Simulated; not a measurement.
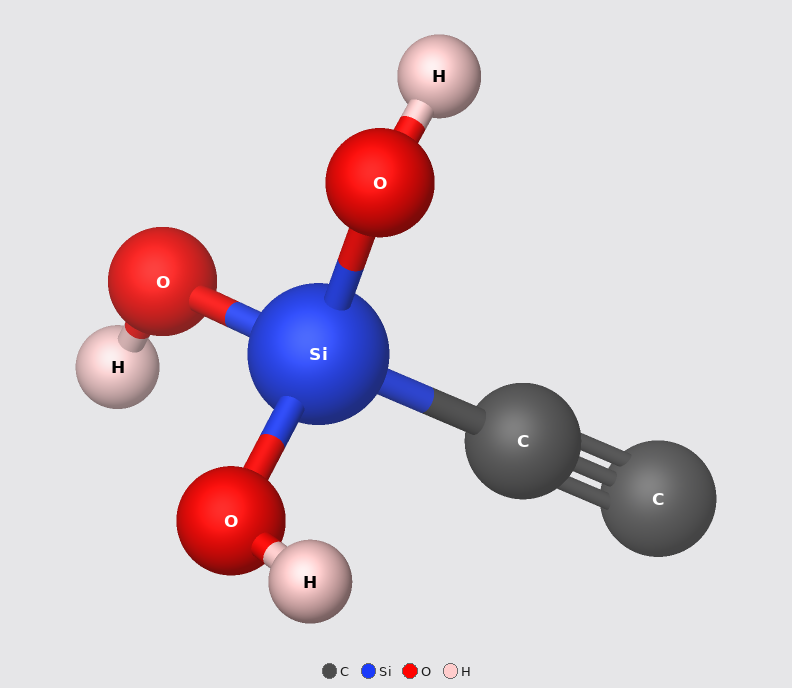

Starting geometry of the run.

Input:

```yaml
crystal:
  periodic: [false, false, false]
  atoms:
    - {symbol: C, position_ang: [1.915464, -1.943839, 0.552311]}
    - {symbol: C, position_ang: [1.082821, -1.095826, 0.309871]}
    - {symbol: Si, position_ang: [-0.177953, 0.186731, -0.056298]}
    - {symbol: O, position_ang: [0.511387, 1.654868, -0.012521]}
    - {symbol: O, position_ang: [-0.802507, -0.070249, -1.531600]}
    - {symbol: O, position_ang: [-1.362622, 0.114733, 1.050038]}
    - {symbol: H, position_ang: [1.256531, 1.825922, -0.589970]}
    - {symbol: H, position_ang: [-1.206271, -0.919733, -1.714032]}
    - {symbol: H, position_ang: [-1.128348, 0.201293, 1.975001]}
basis:
  gaussian: {orbitals: "6-31G*"}
magnetization: {spin_polarized: true, initial_magnetization: 1}
hamiltonian: {xc: {name: PBE}, dispersion: d3bjatm}
md: {timestep: 0.5 fs, n_steps: 30, ensemble: nve, temperature: 300, initial_velocities: maxwell_boltzmann, seed: 561}
```

Command:

```sh
dft run in.yaml --threads 2 --pin off --events-out ev --progress --plain --max-ram 32768MiB --backend cpu
```

Output (its end):

```
mean field -16126.19933337 eV, -592.6268947708 hartree, gradient 1.6e-5 eV, S^2 0.762772; 9 other end points of the search recorded, 0 dependent functions left out
the calculation of the forces begins
reference -16126.19936715 eV, -592.6268960122 hartree; 27, 26 occupied and 73, 74 virtual orbitals, 1065 factors
md step    30: t =    15.00 fs  T =   305.7 K  F+E_penalty+E_count = -16126.39918344 eV  E_kin = 0.276605 eV  conserved = -16126.12257820 eV  (151 SCF iters)
Total energy: -16126.39921722 eV, -592.6342403670 hartree
Atom 0 at     1.890880    -1.915225     0.603559 Å, force     1.147768    -1.245568     0.575393 eV/Å
Atom 1 at     1.108087    -1.079087     0.169450 Å, force    -0.785480     0.651838    -0.170507 eV/Å
Atom 2 at    -0.188988     0.165968    -0.019474 Å, force    -0.198875     0.641172    -0.295908 eV/Å
Atom 3 at     0.561681     1.660409    -0.014920 Å, force    -0.129356    -0.288564    -0.312056 eV/Å
Atom 4 at    -0.783624    -0.067713    -1.548146 Å, force    -0.126053     0.732832     0.022885 eV/Å
Atom 5 at    -1.414009     0.116444     1.092724 Å, force     0.096299    -0.120692    -0.369609 eV/Å
Atom 6 at     1.073300     1.723222    -0.854893 Å, force    -0.060270     0.196088     0.318969 eV/Å
Atom 7 at    -0.965568    -0.967447    -1.837616 Å, force    -0.082972    -0.606188    -0.029580 eV/Å
Atom 8 at    -1.168844     0.234435     2.023270 Å, force     0.138939     0.039083     0.260414 eV/Å
Dipole moment:     0.082301    -0.185385    -0.054057 e Å
```

The run converged.

Timing: the run behind this (9 atoms in its input) needed 83 s of wall time on 2 threads of AMD EPYC 7R13. The host was shared, and the program was a development build.
